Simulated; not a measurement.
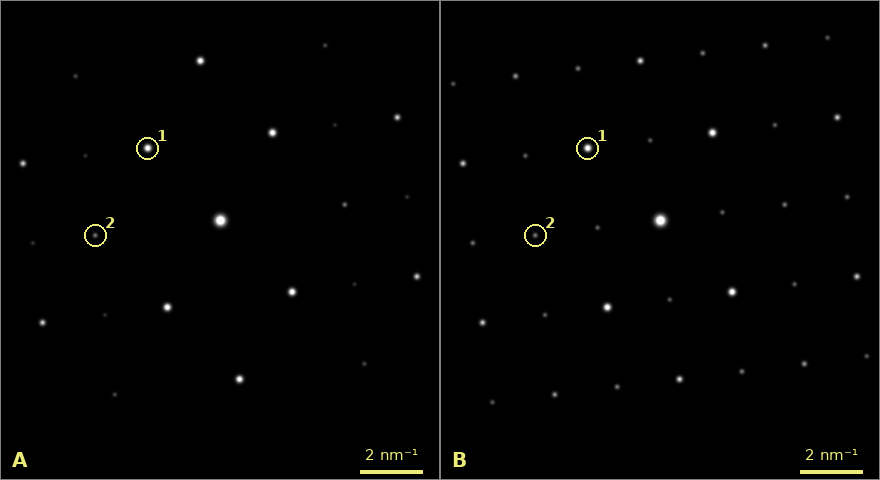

Kinematic electron diffraction patterns (120 kV, B = 0.5 Å², same scale) along [1-10] of the run's own cell, for the start and the end of one relaxation of SnAs2 with the program, DFT, PAW plane waves, r2scan+U. k mesh 5×5×5. The start is a generated model structure, and the relaxation ends in the nearest stationary point of its symmetry, not necessarily the ground state. Spot 1 is -1 -1 -2 and spot 2 is 0 0 -2 in both.

Start structure:

```
CELL_PARAMETERS angstrom
0.00000 5.40117 0.00000
5.40117 0.00000 0.00000
2.70059 2.70059 -4.87295
ATOMIC_POSITIONS crystal
Sn 0.50000 0.50000 0.00000
As 0.38820 0.89440 0.74360
As 0.10560 0.13180 0.25640
As 0.86820 0.36200 0.74360
As 0.63800 0.61180 0.25640
Sn 0.25000 0.75000 0.50000
```

**Which pattern belongs to the start structure, and which to the relaxed one?**

A is the start: its cell gives d(1) = 3.006 Å, d(2) = 2.436 Å and an angle of 51.9°. The spot positions hardly differ, so the intensities decide: those computed from the start structure match A, and B is the relaxed structure.

**Name reflections whose intensity changes strongly on relaxation.**

2 2 3, 0 0 1, 1 1 1 come into sight; 2 2 2 goes from 85 to 32 % of the strongest spot.

**What did the relaxation do to the structure and the energy?**

The cell was held fixed; with the mean shift removed, the atoms moved by up to 0.53 Å relative to the cell; the space group stayed I-4 (No. 82); the free energy fell by 700 meV an atom.

Run time: the run behind this (6 atoms in its input) took 3 min on 2 threads of Arm Neoverse V2, with a peak memory of 0.92 GiB. Launch command: `dft run input.yaml --threads 2 --pin off --max-ram 2560MiB --backend cpu --events-out ev --progress --plain --runs-dir out`. The host was shared, so the time is rough. The program was a development build.
